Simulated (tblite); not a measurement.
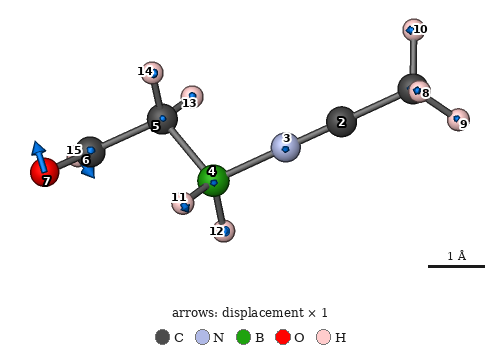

A relaxation of C$_{4}$H$_{8}$BNO. The starting structure is drawn; blue arrows show the displacements, at their true length. The two geometries are superimposed by the best rigid fit.

The picture is a ball-and-stick view, seen at a tilt.

These are results of tblite, GFN2-xTB geometry optimisation, gas phase, not measurements. 

Question: What did the optimiser do to the structure, and how much energy did it gain?

Answer: The atom that moves furthest after the best rigid fit is the O atom (0.62 Å). Largest moves by element: O 0.62 Å, H 0.56 Å, C 0.15 Å, B 0.12 Å, N 0.12 Å. Among the contacts that change: B–C 1.609 → 1.668 Å, C–C 1.474 → 1.429 Å, C–C 1.504 → 1.473 Å, B–N 1.494 → 1.468 Å. Bond angles that change, for instance: C–C–O 120.1° → 126.4°, C–C–H 119.8° → 113.5°, N–B–C 110.0° → 104.5°. Groups turn about C–C by about 35°. The energy falls by 30.3 kJ/mol in 81 geometry steps.

The GFN2-xTB geometry optimisation behind this (15 atoms in its input) took 0.45 s (wall time) on one thread of Arm Neoverse V1, with a peak memory of 0.18 GiB. The host was shared with other jobs.
